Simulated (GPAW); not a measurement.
GaS (GaSe-type monolayer), treated twice.

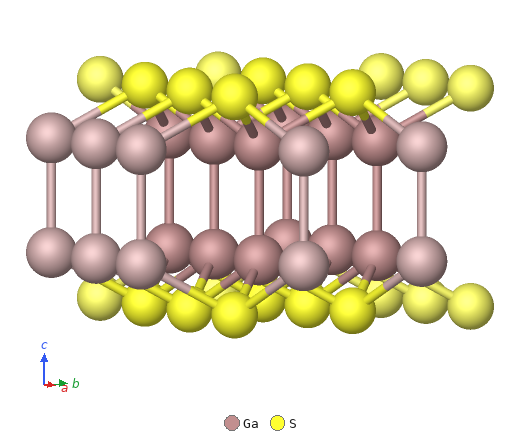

The structure (gallium pink, sulfur yellow). 3×2×1 cells are drawn. Some periodic images of atoms are drawn too.

The cell holds 4 atoms: 2 Ga and 2 S. Its edges and angles: a = 3.550 Å, b = 3.550 Å, c = 15.300 Å, α = 90.0°, β = 90.0°, γ = 120.0°. Vacuum lies along c.

```xyz
4
Lattice="3.5497 0.0000 0.0000 -1.7748 3.0741 0.0000 0.0000 0.0000 15.3000" Properties=species:S:1:pos:R:3
Ga    0.0000    2.0494    8.8600
Ga    0.0000    2.0494    6.4400
S     1.7748    1.0247    9.9541
S     1.7748    1.0247    5.3459
```

The structure was relaxed with LDA. The runs that relaxed it are not among those shown.

The first (GPAW, one-shot HSE06 on LDA, PAW, 9×9×1 mesh, static) moved the gap on the mesh from 2.49 eV to 3.42 eV.

What gap does the second give (GPAW, one-shot PBE0 on LDA, PAW, 9×9×1 mesh, static)?

4.10 eV, that is +0.68 eV from the first. A hybrid holds a fixed share of exchange, and no screening is computed.

Measured cost of this study's runs, whether or not they are used above (GPAW, GaS, 4 atoms, cutoff 450 eV), all on 16 MPI ranks of AMD EPYC 7R43 (Zen 3), shared host:

| run | level | k-mesh | wall time |
| --- | --- | --- | --- |
| SCF | LDA | 12×12×1 | 11 s |
| hybrid levels | HSE06 on LDA | 9×9×1 | 7.2 s |
| hybrid levels | PBE0 on LDA | 9×9×1 | 5.9 s |

Each time is that of one step. Some steps read the files of earlier runs, which need not all be listed here.

[Paths, hosts, dates, memory and timing lines, banners, echoed tables and standing remarks are left out of the program output.]

[Logs are printed without paths, hosts, clocks, repeated set-up lines and the standing remarks that a program may print on its own settings, such as how far it seeks lower states.]

[Runs of the session that timed out or met a known fault of the program may be left out.]

[Hosts, paths, dates, database ids (printed as entryN), source tags and the programs' standing remarks are cut or masked in the printed files.]
